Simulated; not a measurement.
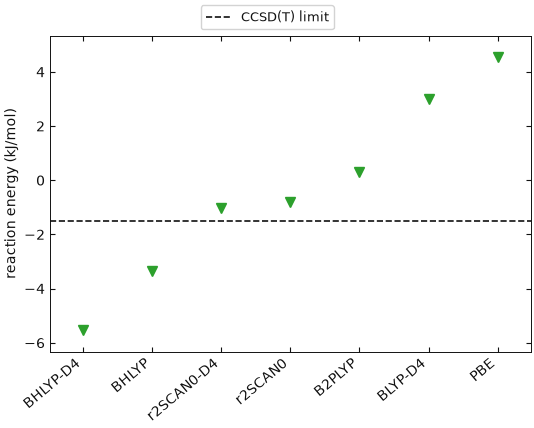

Electronic reaction energy of CH₄GeO (C[O][GeH]) [singlet] + SiH₄O (O[SiH3]) → GeSiH₄O ([SiH3][O][GeH]) [singlet] + CH₄O (CO) (SMILES in brackets) at several levels (functionals in def2-TZVPP unless a basis is named), isolated molecules at PBE0-D4 triple-zeta geometries, minima by their frequencies, no zero-point or thermal terms. The line is frozen-core CCSD(T) at the basis limit (MP2 extrapolated from triple and quadruple zeta, plus CCSD(T) less MP2 in a smaller set). B2PLYP holds a correlation term that converges slowly with the basis, so part of the distance to the limit is basis error. No dispersion term is added to BHLYP, r2SCAN0, B2PLYP and PBE.

Q: What range do the values span, the line included?

A: From −5.5 kJ/mol (BHLYP-D4) to 4.5 kJ/mol (PBE).

Q: Which level comes closest to the line (CCSD(T) limit), and which misses most?

A: Closest r2SCAN0-D4 (−1.0 kJ/mol), against −1.5 kJ/mol; farthest PBE (4.5 kJ/mol).

Caveats: no scalar relativity up to krypton; outer-core shells are correlated without core-valence functions, which makes the correlated values less sure.
